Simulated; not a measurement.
**Molecular dynamics of CH₆ClSi (part 1 of 3)**

- system: CH₆ClSi, multiplicity 2
- method: UKS CAM-B3LYP-D4/def2-SVP

It belongs to a series of runs on one base structure; here: dynamics from the highest image of the converged band.

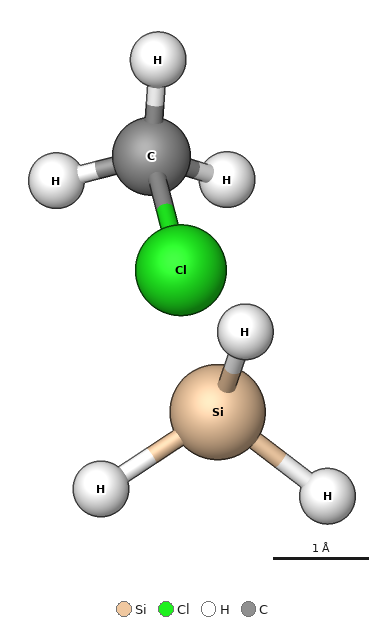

Fig. 1: The structure as given in the input (ball-and-stick view, seen at an oblique angle).

Input:
```yaml
crystal:
  periodic: [false, false, false]
  atoms:
    - { symbol: Si, position_ang: [0.000347, -2.5e-05, -0.000614] }
    - { symbol: Cl, position_ang: [0.000173, -1.5e-05, 2.487649] }
    - { symbol: H, position_ang: [1.411556, -0.00027, -0.472743] }
    - { symbol: H, position_ang: [-0.704984, 1.222198, -0.472916] }
    - { symbol: H, position_ang: [-0.705408, -1.222003, -0.472919] }
    - { symbol: C, position_ang: [-2.6e-05, 3.0e-06, 4.487123] }
    - { symbol: H, position_ang: [-0.57022, -0.888605, 4.77239] }
    - { symbol: H, position_ang: [1.054588, -0.049473, 4.772545] }
    - { symbol: H, position_ang: [-0.484527, 0.938091, 4.772381] }
magnetization:
  spin_polarized: true
  initial_magnetization: 1
basis:
  gaussian: { orbitals: def2-SVP }
hamiltonian:
  xc: cam_b3lyp
  dispersion: d4
md:
  timestep: 0.5
  n_steps: 200
  ensemble: nve
  temperature: 100.0
  initial_velocities: maxwell_boltzmann
  seed: 6512
```

Launched with:
```bash
dft run input.yaml --threads 4 --pin off --max-ram 5120MiB --backend cpu --events-out ev --progress --plain --runs-dir out
```

What the program printed:
```
Engine: dft, x86_64-unknown-linux-gnu
Functional definition: CAM-B3LYP
  parameter alpha = 0.19
  parameter beta = 0.46
  parameter omega = 0.33/bohr
  parameter ac = 0.81
  exchange = (1 - alpha - beta)*b88_x + beta*b88_x_sr(omega) + alpha*exact_x + beta*exact_x_lr(omega)
  correlation = (1 - ac)*vwn5_c + ac*lyp_c
839 factors; integrals over basis functions are off by at most 4.9e-4 eV
313 factors; integrals over basis functions are off by at most 1.2e-6 eV
mean field evaluation 1: about -21522.8906 eV, gradient 2.0e1 eV
mean field evaluation 2: about -21522.4180 eV, gradient 2.2e1 eV
mean field evaluation 4: about -21525.1583 eV, gradient 7.7e-1 eV
mean field evaluation 8: about -21525.1758 eV, gradient 1.2e-2 eV
mean field evaluation 16: about -21525.1759 eV, gradient 3.5e-5 eV
mean field -21525.17585062 eV, -791.0356222220 hartree, gradient 3.5e-5 eV, S^2 0.768515; 0 other end points of the search recorded, 0 dependent functions left out
the calculation of the forces begins
reference -21525.17598627 eV, -791.0356272070 hartree; 22, 21 occupied and 58, 59 virtual orbitals, 839 factors
md step     0: t =     0.00 fs  T =   100.0 K  F+E_penalty+E_count = -21525.29164617 eV  E_kin = 0.090482 eV  conserved = -21525.20116417 eV  (29 SCF iters)
these checks for a lower state are left out or cut short: starts, cluster_reference, orbital_swaps, neighbouring_geometries, increment
839 factors; integrals over basis functions are off by at most 4.9e-4 eV
313 factors; integrals over basis functions are off by at most 1.2e-6 eV
mean field -21525.17403783 eV, -791.0355556033 hartree, gradient 1.9e-5 eV, S^2 0.768451; 0 other end points of the search recorded, 0 dependent functions left out
the calculation of the forces begins
reference -21525.17417341 eV, -791.0355605857 hartree; 22, 21 occupied and 58, 59 virtual orbitals, 839 factors
md step     1: t =     0.50 fs  T =    98.1 K  F+E_penalty+E_count = -21525.28988087 eV  E_kin = 0.088744 eV  conserved = -21525.20113691 eV  (29 SCF iters)
[... from here on the SCF iterations and repeated set-up lines of each step are left out, up to the last step ...]
md step     2: t =     1.00 fs  T =    93.1 K  F+E_penalty+E_count = -21525.28527900 eV  E_kin = 0.084205 eV  conserved = -21525.20107397 eV  (29 SCF iters)
md step     3: t =     1.50 fs  T =    86.0 K  F+E_penalty+E_count = -21525.27882327 eV  E_kin = 0.077829 eV  conserved = -21525.20099411 eV  (29 SCF iters)
md step     4: t =     2.00 fs  T =    78.3 K  F+E_penalty+E_count = -21525.27176929 eV  E_kin = 0.070851 eV  conserved = -21525.20091820 eV  (29 SCF iters)
md step     5: t =     2.50 fs  T =    71.2 K  F+E_penalty+E_count = -21525.26531484 eV  E_kin = 0.064451 eV  conserved = -21525.20086409 eV  (28 SCF iters)
md step     6: t =     3.00 fs  T =    65.7 K  F+E_penalty+E_count = -21525.26031613 eV  E_kin = 0.059473 eV  conserved = -21525.20084309 eV  (28 SCF iters)
md step     7: t =     3.50 fs  T =    62.2 K  F+E_penalty+E_count = -21525.25711288 eV  E_kin = 0.056257 eV  conserved = -21525.20085614 eV  (28 SCF iters)
md step     8: t =     4.00 fs  T =    60.4 K  F+E_penalty+E_count = -21525.25550245 eV  E_kin = 0.054606 eV  conserved = -21525.20089629 eV  (29 SCF iters)
md step     9: t =     4.50 fs  T =    59.6 K  F+E_penalty+E_count = -21525.25485709 eV  E_kin = 0.053909 eV  conserved = -21525.20094858 eV  (30 SCF iters)
md step    10: t =     5.00 fs  T =    59.0 K  F+E_penalty+E_count = -21525.25436232 eV  E_kin = 0.053369 eV  conserved = -21525.20099371 eV  (30 SCF iters)
md step    11: t =     5.50 fs  T =    57.8 K  F+E_penalty+E_count = -21525.25331643 eV  E_kin = 0.052301 eV  conserved = -21525.20101524 eV  (29 SCF iters)
md step    12: t =     6.00 fs  T =    55.7 K  F+E_penalty+E_count = -21525.25139767 eV  E_kin = 0.050395 eV  conserved = -21525.20100305 eV  (29 SCF iters)
md step    13: t =     6.50 fs  T =    52.9 K  F+E_penalty+E_count = -21525.24881252 eV  E_kin = 0.047853 eV  conserved = -21525.20095987 eV  (30 SCF iters)
md step    14: t =     7.00 fs  T =    50.1 K  F+E_penalty+E_count = -21525.24624692 eV  E_kin = 0.045345 eV  conserved = -21525.20090151 eV  (30 SCF iters)
md step    15: t =     7.50 fs  T =    48.4 K  F+E_penalty+E_count = -21525.24461677 eV  E_kin = 0.043765 eV  conserved = -21525.20085164 eV  (30 SCF iters)
md step    16: t =     8.00 fs  T =    48.5 K  F+E_penalty+E_count = -21525.24469944 eV  E_kin = 0.043867 eV  conserved = -21525.20083237 eV  (29 SCF iters)
md step    17: t =     8.50 fs  T =    50.8 K  F+E_penalty+E_count = -21525.24679467 eV  E_kin = 0.045941 eV  conserved = -21525.20085389 eV  (29 SCF iters)
md step    18: t =     9.00 fs  T =    54.9 K  F+E_penalty+E_count = -21525.25056738 eV  E_kin = 0.049657 eV  conserved = -21525.20090990 eV  (29 SCF iters)
md step    19: t =     9.50 fs  T =    59.9 K  F+E_penalty+E_count = -21525.25514489 eV  E_kin = 0.054164 eV  conserved = -21525.20098044 eV  (29 SCF iters)
md step    20: t =    10.00 fs  T =    64.5 K  F+E_penalty+E_count = -21525.25942393 eV  E_kin = 0.058383 eV  conserved = -21525.20104092 eV  (29 SCF iters)
md step    21: t =    10.50 fs  T =    67.8 K  F+E_penalty+E_count = -21525.26245128 eV  E_kin = 0.061379 eV  conserved = -21525.20107239 eV  (29 SCF iters)
md step    22: t =    11.00 fs  T =    69.2 K  F+E_penalty+E_count = -21525.26372316 eV  E_kin = 0.062656 eV  conserved = -21525.20106760 eV  (29 SCF iters)
md step    23: t =    11.50 fs  T =    68.8 K  F+E_penalty+E_count = -21525.26330370 eV  E_kin = 0.062272 eV  conserved = -21525.20103170 eV  (29 SCF iters)
md step    24: t =    12.00 fs  T =    67.2 K  F+E_penalty+E_count = -21525.26174730 eV  E_kin = 0.060768 eV  conserved = -21525.20097907 eV  (29 SCF iters)
md step    25: t =    12.50 fs  T =    65.2 K  F+E_penalty+E_count = -21525.25987690 eV  E_kin = 0.058950 eV  conserved = -21525.20092732 eV  (29 SCF iters)
md step    26: t =    13.00 fs  T =    63.7 K  F+E_penalty+E_count = -21525.25850670 eV  E_kin = 0.057615 eV  conserved = -21525.20089213 eV  (28 SCF iters)
md step    27: t =    13.50 fs  T =    63.3 K  F+E_penalty+E_count = -21525.25819312 eV  E_kin = 0.057310 eV  conserved = -21525.20088317 eV  (29 SCF iters)
md step    28: t =    14.00 fs  T =    64.3 K  F+E_penalty+E_count = -21525.25907812 eV  E_kin = 0.058176 eV  conserved = -21525.20090241 eV  (29 SCF iters)
md step    29: t =    14.50 fs  T =    66.2 K  F+E_penalty+E_count = -21525.26085846 eV  E_kin = 0.059915 eV  conserved = -21525.20094345 eV  (29 SCF iters)
md step    30: t =    15.00 fs  T =    68.4 K  F+E_penalty+E_count = -21525.26288840 eV  E_kin = 0.061896 eV  conserved = -21525.20099286 eV  (29 SCF iters)
md step    31: t =    15.50 fs  T =    70.0 K  F+E_penalty+E_count = -21525.26439465 eV  E_kin = 0.063362 eV  conserved = -21525.20103314 eV  (29 SCF iters)
md step    32: t =    16.00 fs  T =    70.4 K  F+E_penalty+E_count = -21525.26475379 eV  E_kin = 0.063706 eV  conserved = -21525.20104739 eV  (29 SCF iters)
md step    33: t =    16.50 fs  T =    69.3 K  F+E_penalty+E_count = -21525.26375621 eV  E_kin = 0.062731 eV  conserved = -21525.20102533 eV  (30 SCF iters)
md step    34: t =    17.00 fs  T =    67.2 K  F+E_penalty+E_count = -21525.26176401 eV  E_kin = 0.060796 eV  conserved = -21525.20096812 eV  (30 SCF iters)
md step    35: t =    17.50 fs  T =    65.0 K  F+E_penalty+E_count = -21525.25968647 eV  E_kin = 0.058796 eV  conserved = -21525.20089095 eV  (30 SCF iters)
md step    36: t =    18.00 fs  T =    64.0 K  F+E_penalty+E_count = -21525.25874339 eV  E_kin = 0.057926 eV  conserved = -21525.20081779 eV  (29 SCF iters)
md step    37: t =    18.50 fs  T =    65.5 K  F+E_penalty+E_count = -21525.26007983 eV  E_kin = 0.059305 eV  conserved = -21525.20077508 eV  (28 SCF iters)
md step    38: t =    19.00 fs  T =    70.3 K  F+E_penalty+E_count = -21525.26435974 eV  E_kin = 0.063580 eV  conserved = -21525.20077990 eV  (28 SCF iters)
md step    39: t =    19.50 fs  T =    78.1 K  F+E_penalty+E_count = -21525.27150591 eV  E_kin = 0.070674 eV  conserved = -21525.20083218 eV  (28 SCF iters)
md step    40: t =    20.00 fs  T =    88.2 K  F+E_penalty+E_count = -21525.28069810 eV  E_kin = 0.079783 eV  conserved = -21525.20091490 eV  (31 SCF iters)
md step    41: t =    20.50 fs  T =    99.1 K  F+E_penalty+E_count = -21525.29063281 eV  E_kin = 0.089630 eV  conserved = -21525.20100236 eV  (30 SCF iters)
md step    42: t =    21.00 fs  T =   109.3 K  F+E_penalty+E_count = -21525.29993412 eV  E_kin = 0.098866 eV  conserved = -21525.20106789 eV  (30 SCF iters)
md step    43: t =    21.50 fs  T =   117.7 K  F+E_penalty+E_count = -21525.30756547 eV  E_kin = 0.106471 eV  conserved = -21525.20109452 eV  (30 SCF iters)
md step    44: t =    22.00 fs  T =   123.8 K  F+E_penalty+E_count = -21525.31309866 eV  E_kin = 0.112020 eV  conserved = -21525.20107858 eV  (29 SCF iters)
md step    45: t =    22.50 fs  T =   127.9 K  F+E_penalty+E_count = -21525.31677642 eV  E_kin = 0.115748 eV  conserved = -21525.20102869 eV  (29 SCF iters)
md step    46: t =    23.00 fs  T =   130.9 K  F+E_penalty+E_count = -21525.31938050 eV  E_kin = 0.118419 eV  conserved = -21525.20096146 eV  (28 SCF iters)
md step    47: t =    23.50 fs  T =   133.8 K  F+E_penalty+E_count = -21525.32197097 eV  E_kin = 0.121075 eV  conserved = -21525.20089596 eV  (29 SCF iters)
md step    48: t =    24.00 fs  T =   137.9 K  F+E_penalty+E_count = -21525.32558387 eV  E_kin = 0.124735 eV  conserved = -21525.20084872 eV  (28 SCF iters)
md step    49: t =    24.50 fs  T =   143.8 K  F+E_penalty+E_count = -21525.33096804 eV  E_kin = 0.130138 eV  conserved = -21525.20082994 eV  (28 SCF iters)
md step    50: t =    25.00 fs  T =   152.1 K  F+E_penalty+E_count = -21525.33842281 eV  E_kin = 0.137582 eV  conserved = -21525.20084128 eV  (28 SCF iters)
md step    51: t =    25.50 fs  T =   162.3 K  F+E_penalty+E_count = -21525.34777192 eV  E_kin = 0.146896 eV  conserved = -21525.20087563 eV  (28 SCF iters)
md step    52: t =    26.00 fs  T =   174.1 K  F+E_penalty+E_count = -21525.35847957 eV  E_kin = 0.157561 eV  conserved = -21525.20091847 eV  (28 SCF iters)
md step    53: t =    26.50 fs  T =   186.7 K  F+E_penalty+E_count = -21525.36988220 eV  E_kin = 0.168931 eV  conserved = -21525.20095163 eV  (29 SCF iters)
md step    54: t =    27.00 fs  T =   199.5 K  F+E_penalty+E_count = -21525.38147469 eV  E_kin = 0.180516 eV  conserved = -21525.20095896 eV  (29 SCF iters)
md step    55: t =    27.50 fs  T =   212.4 K  F+E_penalty+E_count = -21525.39316114 eV  E_kin = 0.192229 eV  conserved = -21525.20093258 eV  (29 SCF iters)
md step    56: t =    28.00 fs  T =   226.0 K  F+E_penalty+E_count = -21525.40537487 eV  E_kin = 0.204498 eV  conserved = -21525.20087685 eV  (28 SCF iters)
md step    57: t =    28.50 fs  T =   241.1 K  F+E_penalty+E_count = -21525.41900434 eV  E_kin = 0.218196 eV  conserved = -21525.20080868 eV  (28 SCF iters)
md step    58: t =    29.00 fs  T =   259.0 K  F+E_penalty+E_count = -21525.43512868 eV  E_kin = 0.234377 eV  conserved = -21525.20075155 eV  (28 SCF iters)
md step    59: t =    29.50 fs  T =   280.6 K  F+E_penalty+E_count = -21525.45465325 eV  E_kin = 0.253927 eV  conserved = -21525.20072631 eV  (28 SCF iters)
md step    60: t =    30.00 fs  T =   306.4 K  F+E_penalty+E_count = -21525.47798931 eV  E_kin = 0.277247 eV  conserved = -21525.20074208 eV  (28 SCF iters)
md step    61: t =    30.50 fs  T =   336.1 K  F+E_penalty+E_count = -21525.50491312 eV  E_kin = 0.304121 eV  conserved = -21525.20079259 eV  (28 SCF iters)
md step    62: t =    31.00 fs  T =   368.9 K  F+E_penalty+E_count = -21525.53466198 eV  E_kin = 0.333802 eV  conserved = -21525.20085968 eV  (29 SCF iters)
md step    63: t =    31.50 fs  T =   403.7 K  F+E_penalty+E_count = -21525.56621820 eV  E_kin = 0.365298 eV  conserved = -21525.20092051 eV  (28 SCF iters)
md step    64: t =    32.00 fs  T =   439.5 K  F+E_penalty+E_count = -21525.59866009 eV  E_kin = 0.397703 eV  conserved = -21525.20095754 eV  (28 SCF iters)
md step    65: t =    32.50 fs  T =   475.8 K  F+E_penalty+E_count = -21525.63144026 eV  E_kin = 0.430476 eV  conserved = -21525.20096401 eV  (28 SCF iters)
md step    66: t =    33.00 fs  T =   512.3 K  F+E_penalty+E_count = -21525.66449995 eV  E_kin = 0.463556 eV  conserved = -21525.20094349 eV  (28 SCF iters)
md step    67: t =    33.50 fs  T =   549.6 K  F+E_penalty+E_count = -21525.69820477 eV  E_kin = 0.497295 eV  conserved = -21525.20090971 eV  (28 SCF iters)
md step    68: t =    34.00 fs  T =   588.2 K  F+E_penalty+E_count = -21525.73313569 eV  E_kin = 0.532257 eV  conserved = -21525.20087884 eV  (29 SCF iters, 3 dispersion substeps)
md step    69: t =    34.50 fs  T =   628.8 K  F+E_penalty+E_count = -21525.76981982 eV  E_kin = 0.568953 eV  conserved = -21525.20086706 eV  (28 SCF iters, 3 dispersion substeps)
md step    70: t =    35.00 fs  T =   671.5 K  F+E_penalty+E_count = -21525.80848231 eV  E_kin = 0.607597 eV  conserved = -21525.20088543 eV  (27 SCF iters, 3 dispersion substeps)
md step    71: t =    35.50 fs  T =   716.1 K  F+E_penalty+E_count = -21525.84888301 eV  E_kin = 0.647948 eV  conserved = -21525.20093518 eV  (27 SCF iters, 3 dispersion substeps)
md step    72: t =    36.00 fs  T =   761.8 K  F+E_penalty+E_count = -21525.89028881 eV  E_kin = 0.689280 eV  conserved = -21525.20100915 eV  (26 SCF iters, 3 dispersion substeps)
md step    73: t =    36.50 fs  T =   807.3 K  F+E_penalty+E_count = -21525.93158605 eV  E_kin = 0.730493 eV  conserved = -21525.20109257 eV  (26 SCF iters, 3 dispersion substeps)
md step    74: t =    37.00 fs  T =   851.4 K  F+E_penalty+E_count = -21525.97151478 eV  E_kin = 0.770348 eV  conserved = -21525.20116638 eV  (27 SCF iters, 3 dispersion substeps)
md step    75: t =    37.50 fs  T =   892.7 K  F+E_penalty+E_count = -21526.00896870 eV  E_kin = 0.807756 eV  conserved = -21525.20121246 eV  (27 SCF iters, 3 dispersion substeps)
md step    76: t =    38.00 fs  T =   930.6 K  F+E_penalty+E_count = -21526.04327800 eV  E_kin = 0.842059 eV  conserved = -21525.20121949 eV  (26 SCF iters, 3 dispersion substeps)
md step    77: t =    38.50 fs  T =   965.0 K  F+E_penalty+E_count = -21526.07438273 eV  E_kin = 0.873195 eV  conserved = -21525.20118807 eV  (27 SCF iters, 3 dispersion substeps)
md step    78: t =    39.00 fs  T =   996.5 K  F+E_penalty+E_count = -21526.10282223 eV  E_kin = 0.901691 eV  conserved = -21525.20113164 eV  (26 SCF iters, 3 dispersion substeps)
md step    79: t =    39.50 fs  T =  1026.1 K  F+E_penalty+E_count = -21526.12952278 eV  E_kin = 0.928449 eV  conserved = -21525.20107352 eV  (26 SCF iters, 3 dispersion substeps)
md step    80: t =    40.00 fs  T =  1054.8 K  F+E_penalty+E_count = -21526.15543705 eV  E_kin = 0.954398 eV  conserved = -21525.20103864 eV  (26 SCF iters, 3 dispersion substeps)
md step    81: t =    40.50 fs  T =  1083.2 K  F+E_penalty+E_count = -21526.18115813 eV  E_kin = 0.980114 eV  conserved = -21525.20104446 eV  (27 SCF iters, 3 dispersion substeps)
md step    82: t =    41.00 fs  T =  1111.3 K  F+E_penalty+E_count = -21526.20665000 eV  E_kin = 1.005556 eV  conserved = -21525.20109423 eV  (26 SCF iters, 3 dispersion substeps)
md step    83: t =    41.50 fs  T =  1138.4 K  F+E_penalty+E_count = -21526.23119725 eV  E_kin = 1.030021 eV  conserved = -21525.20117593 eV  (26 SCF iters, 3 dispersion substeps)
md step    84: t =    42.00 fs  T =  1163.0 K  F+E_penalty+E_count = -21526.25359013 eV  E_kin = 1.052323 eV  conserved = -21525.20126733 eV  (28 SCF iters, 3 dispersion substeps)
md step    85: t =    42.50 fs  T =  1183.8 K  F+E_penalty+E_count = -21526.27246870 eV  E_kin = 1.071124 eV  conserved = -21525.20134447 eV  (27 SCF iters, 3 dispersion substeps)
md step    86: t =    43.00 fs  T =  1199.5 K  F+E_penalty+E_count = -21526.28669584 eV  E_kin = 1.085306 eV  conserved = -21525.20138966 eV  (26 SCF iters, 3 dispersion substeps)
md step    87: t =    43.50 fs  T =  1209.3 K  F+E_penalty+E_count = -21526.29563204 eV  E_kin = 1.094235 eV  conserved = -21525.20139677 eV  (31 SCF iters, 3 dispersion substeps)
md step    88: t =    44.00 fs  T =  1213.3 K  F+E_penalty+E_count = -21526.29923397 eV  E_kin = 1.097863 eV  conserved = -21525.20137128 eV  (26 SCF iters, 3 dispersion substeps)
md step    89: t =    44.50 fs  T =  1212.0 K  F+E_penalty+E_count = -21526.29797007 eV  E_kin = 1.096643 eV  conserved = -21525.20132705 eV  (25 SCF iters, 3 dispersion substeps)
md step    90: t =    45.00 fs  T =  1206.1 K  F+E_penalty+E_count = -21526.29260292 eV  E_kin = 1.091322 eV  conserved = -21525.20128108 eV  (25 SCF iters, 3 dispersion substeps)
md step    91: t =    45.50 fs  T =  1196.6 K  F+E_penalty+E_count = -21526.28392000 eV  E_kin = 1.082672 eV  conserved = -21525.20124816 eV  (25 SCF iters, 3 dispersion substeps)
md step    92: t =    46.00 fs  T =  1183.9 K  F+E_penalty+E_count = -21526.27249696 eV  E_kin = 1.071260 eV  conserved = -21525.20123716 eV  (25 SCF iters, 3 dispersion substeps)
md step    93: t =    46.50 fs  T =  1168.5 K  F+E_penalty+E_count = -21526.25855719 eV  E_kin = 1.057309 eV  conserved = -21525.20124864 eV  (25 SCF iters, 3 dispersion substeps)
md step    94: t =    47.00 fs  T =  1150.2 K  F+E_penalty+E_count = -21526.24196393 eV  E_kin = 1.040689 eV  conserved = -21525.20127453 eV  (25 SCF iters, 3 dispersion substeps)
md step    95: t =    47.50 fs  T =  1128.5 K  F+E_penalty+E_count = -21526.22234638 eV  E_kin = 1.021046 eV  conserved = -21525.20130056 eV  (25 SCF iters, 3 dispersion substeps)
md step    96: t =    48.00 fs  T =  1103.0 K  F+E_penalty+E_count = -21526.19932603 eV  E_kin = 0.998016 eV  conserved = -21525.20131001 eV  (25 SCF iters, 3 dispersion substeps)
md step    97: t =    48.50 fs  T =  1073.7 K  F+E_penalty+E_count = -21526.17278064 eV  E_kin = 0.971492 eV  conserved = -21525.20128876 eV  (25 SCF iters, 3 dispersion substeps)
md step    98: t =    49.00 fs  T =  1040.9 K  F+E_penalty+E_count = -21526.14306512 eV  E_kin = 0.941834 eV  conserved = -21525.20123071 eV  (25 SCF iters, 3 dispersion substeps)
md step    99: t =    49.50 fs  T =  1005.7 K  F+E_penalty+E_count = -21526.11110891 eV  E_kin = 0.909969 eV  conserved = -21525.20114028 eV  (25 SCF iters, 3 dispersion substeps)
md step   100: t =    50.00 fs  T =   969.6 K  F+E_penalty+E_count = -21526.07834360 eV  E_kin = 0.877311 eV  conserved = -21525.20103304 eV  (25 SCF iters, 3 dispersion substeps)
md step   101: t =    50.50 fs  T =   934.5 K  F+E_penalty+E_count = -21526.04646415 eV  E_kin = 0.845534 eV  conserved = -21525.20093007 eV  (25 SCF iters, 3 dispersion substeps)
md step   102: t =    51.00 fs  T =   902.1 K  F+E_penalty+E_count = -21526.01709916 eV  E_kin = 0.816248 eV  conserved = -21525.20085152 eV  (24 SCF iters, 3 dispersion substeps)
md step   103: t =    51.50 fs  T =   873.9 K  F+E_penalty+E_count = -21525.99150166 eV  E_kin = 0.790693 eV  conserved = -21525.20080827 eV  (25 SCF iters, 3 dispersion substeps)
md step   104: t =    52.00 fs  T =   850.5 K  F+E_penalty+E_count = -21525.97037821 eV  E_kin = 0.769580 eV  conserved = -21525.20079845 eV  (25 SCF iters, 3 dispersion substeps)
md step   105: t =    52.50 fs  T =   832.3 K  F+E_penalty+E_count = -21525.95391523 eV  E_kin = 0.753106 eV  conserved = -21525.20080874 eV  (25 SCF iters, 3 dispersion substeps)
md step   106: t =    53.00 fs  T =   819.1 K  F+E_penalty+E_count = -21525.94198140 eV  E_kin = 0.741161 eV  conserved = -21525.20082067 eV  (24 SCF iters, 3 dispersion substeps)
md step   107: t =    53.50 fs  T =   810.8 K  F+E_penalty+E_count = -21525.93441087 eV  E_kin = 0.733592 eV  conserved = -21525.20081884 eV  (27 SCF iters, 3 dispersion substeps)
```

Run time: the CAM-B3LYP-D4/def2-SVP dynamics run behind this (9 atoms in its input) needed 8.5 min of wall time on 4 threads of Intel Xeon Platinum 8259CL (Skylake/Cascade Lake), with a peak memory of 0.29 GiB. The host was shared, so the time is rough. The program was a development build.
